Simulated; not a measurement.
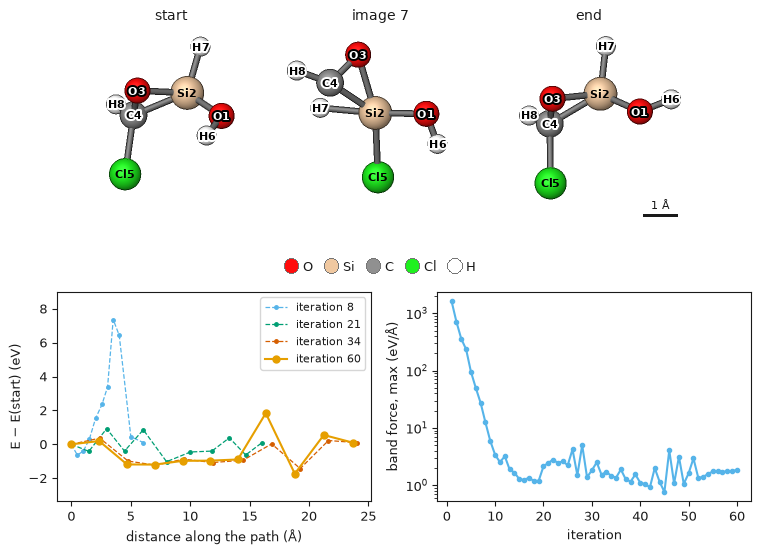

A search for the minimum-energy path of CH$_{3}$ClO$_{2}$Si by the nudged elastic band. Images are numbered from 0 (start) to 10 (end). The plot follows the band through its iterations. Style: ball-and-stick. Shown at a tilt.

These are results of RKS PBE0-D4/def2-SVP, not measurements. Set-up: 9 movable images; climbing image; force threshold 0.03 eV/Å; iteration limit 60; starting path through a guess of the saddle point; end points as typed, not relaxed.

**How did the profile develop, and is the result final?**

The result isn't final. The band hadn't converged when the run stopped after 60 iterations. The largest component of the band force went from 1600 to 1.9 eV/Å. The barrier read from it is provisional: over the last two iterations the highest image moved from 1.90 eV to 1.84 eV. The end points weren't relaxed, so energies relative to them aren't barriers between minima. The first iteration put the highest image at 909.75 eV. Relative to the start the highest point is image 7 at +1.84 eV and the end lies at +0.10 eV, but the profile dips to −1.73 eV at image 8 on the way, so there may be more than one step; on an unconverged band the side maxima are provisional.

The PBE0-D4/def2-SVP path search behind this (8 atoms in its input) lasted 20 min of wall time on 2 threads of Intel Xeon Platinum 8259CL (Skylake/Cascade Lake), with a peak memory of 0.25 GiB. Command: `dft run input.yaml --threads 2 --pin off --max-ram 3072MiB --backend cpu --events-out ev --progress --plain --runs-dir out`. The host was shared, and the program was a development build.
